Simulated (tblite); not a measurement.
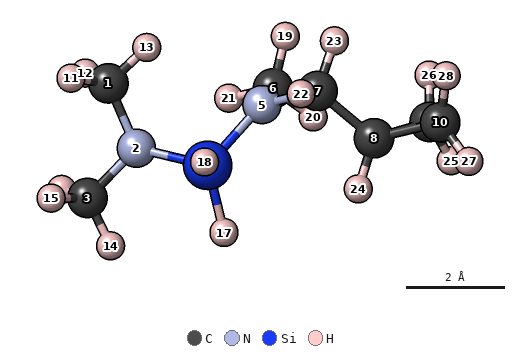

Fig. 1: The structure as given in the input (ball-and-stick view, seen at a tilt; atoms are numbered from 1 in the order of the input). Bond lengths as drawn: C–C 1.50 to 1.52 Å, C–H 1.08 to 1.10 Å, C–N 1.44 Å, H–Si 1.47 Å and N–Si 1.72 Å.

**Frequency calculation of C7H18N2Si**

C7H18N2Si, computed with GFN2-xTB harmonic vibrations, gas phase (tblite 0.8.0).

It belongs to a series of runs on one base structure; here: H on C replaced by cPr.

### Input
```
{"job": {"kind": "ir", "xc": "GFN2-xTB", "basis": "xTB"}, "charge": 0, "multiplicity": 1}
C      3.046716     0.065286     0.918978
N      2.500509    -0.058367    -0.409754
C      3.530023    -0.163533    -1.407400
Si     0.956788     0.588637    -0.803531
N     -0.106325     0.058718     0.440197
C     -0.161417    -1.334428     0.817366
C     -1.341833     0.763357     0.676447
C     -2.446479     0.392433    -0.292067
C     -3.462860    -0.650343     0.061882
C     -3.861298     0.792817    -0.001226
H      3.706004     0.938610     1.004021
H      3.634072    -0.825273     1.166861
H      2.238530     0.168196     1.636804
H      3.081149    -0.291510    -2.387989
H      4.165172     0.731596    -1.432456
H      4.169637    -1.025679    -1.194603
H      0.697787     0.086459    -2.162312
H      0.834156     2.055070    -0.786558
H     -0.413986    -1.418904     1.879161
H     -0.910726    -1.887687     0.242004
H      0.810500    -1.789083     0.647890
H     -1.137640     1.833501     0.586662
H     -1.673643     0.563175     1.703069
H     -2.117122     0.435912    -1.323565
H     -3.813265    -1.316535    -0.712370
H     -3.402004    -1.112336     1.036038
H     -4.485124     1.122041    -0.818070
H     -4.058219     1.305226     0.928734
```

The first line tells a small driver script what to run in tblite; the rest is the geometry in Å.

Launch command:
```bash
OMP_NUM_THREADS=1 python <driver script> task.json out
```

### The program's output
```
mode    cm-1     km/mol
  1      40.3      0.17
  2      50.6      0.09
  3      60.8      0.06
  4      74.5      0.07
  5     125.6      0.37
  6     140.1      1.63
  7     168.5      3.38
  8     207.2      0.18
  9     220.1      0.62
 10     242.3      0.79
 11     273.3      1.38
 12     284.0      6.66
 13     289.9      3.21
 14     350.3      1.89
 15     386.0      0.84
 16     423.4      2.24
 17     487.1     11.12
 18     534.7    160.95
 19     632.1     10.42
 20     682.2     18.84
 21     718.3     16.93
 22     798.0     47.48
 23     808.0    214.45
 24     809.6    297.31
 25     836.0     24.50
 26     877.5      3.26
 27     921.5      4.75
 28    1001.1      4.74
 29    1030.4     77.07
 30    1040.1    138.87
 31    1047.5     28.20
 32    1057.0      0.72
 33    1069.5      0.95
 34    1078.6      0.75
 35    1092.6      0.39
 36    1105.2      4.46
 37    1110.4      1.15
 38    1127.6      8.33
 39    1130.1      5.53
 40    1158.0      0.21
 41    1191.4     20.53
 42    1210.5     72.18
 43    1217.8     38.93
 44    1248.2      3.11
 45    1309.5     82.74
 46    1311.6     26.52
 47    1333.0     55.67
 48    1391.9      1.92
 49    1412.6      1.27
 50    1414.8      0.16
 51    1426.5      0.32
 52    1440.4      0.00
 53    1471.9      0.44
 54    1478.5      0.87
 55    1487.3      3.33
 56    1491.7      3.10
 57    1494.0      1.55
 58    1504.0      7.23
 59    1508.7      4.62
 60    1513.5      1.14
 61    2160.0    467.01
 62    2200.9    202.25
 63    2877.4     86.60
 64    2882.5     79.47
 65    2899.7     59.23
 66    2913.1     49.49
 67    2930.9     45.44
 68    2939.9    111.27
 69    2941.8     49.79
 70    2953.3     70.08
 71    3042.2     32.29
 72    3042.5     24.85
 73    3044.7     41.76
 74    3047.4     23.27
 75    3083.5     22.77
 76    3084.8     10.31
 77    3087.9     30.27
 78    3105.5     75.50
```

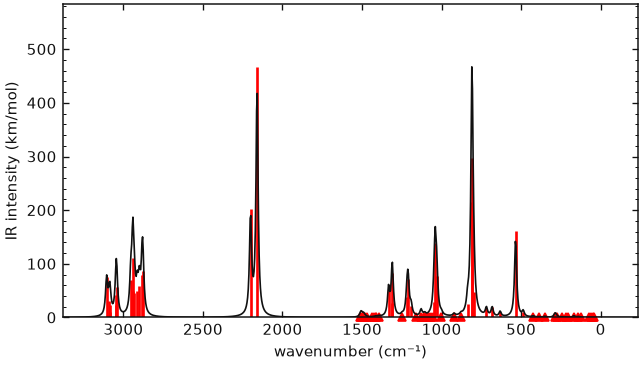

Fig. 2: Harmonic infrared spectrum, unscaled: sticks (degenerate modes added up, dark ones marked on the axis) with a Lorentzian envelope of 16 cm⁻¹ full width, scaled to the tallest stick. 78 modes from 40 to 3106 cm⁻¹, none imaginary. The strongest line is at 2160 cm⁻¹ (467 km/mol).

### Summary

| quantity | value |
| --- | --- |
| outcome | converged |
| total energy | −864.3942 eV |
| zero-point energy | 150.9430 kcal/mol |
| hardware | 1 CPU thread, shared host |
| wall time | 1.7 s |
| peak memory | 0.19 GiB |

Hardware used: one thread of Arm Neoverse V1. The machine was shared with other jobs.
